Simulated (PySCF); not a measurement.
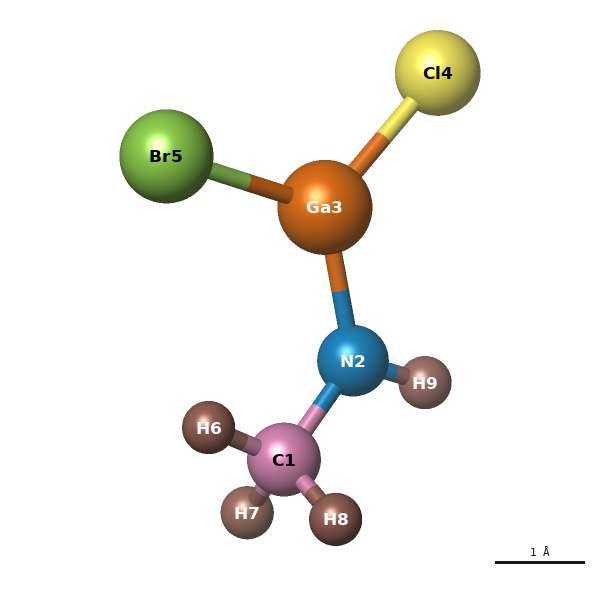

The view is orthographic, and the bar gives the scale. Computed geometry: PBE0-D3(BJ)/def2-SVP optimisation. No frequency run is at hand to confirm it as a minimum.

Give an XYZ file in the frame of the picture: x to the right, y up, z towards the viewer, origin at the mean of the atomic positions.

```xyz
9
CH4BrClGaN
C   -0.29  -1.30   0.11
N    0.50  -0.18  -0.36
Ga   0.18   1.55  -0.03
Cl   1.45   3.07  -0.81
Br  -1.61   2.13   1.24
H   -1.14  -0.94   0.71
H   -0.70  -1.90  -0.72
H    0.30  -1.98   0.76
H    1.31  -0.43  -0.91
```

The PBE0-D3(BJ)/def2-SVP geometry optimisation behind this (9 atoms in its input) took 2.5 min on one thread (processor not recorded).
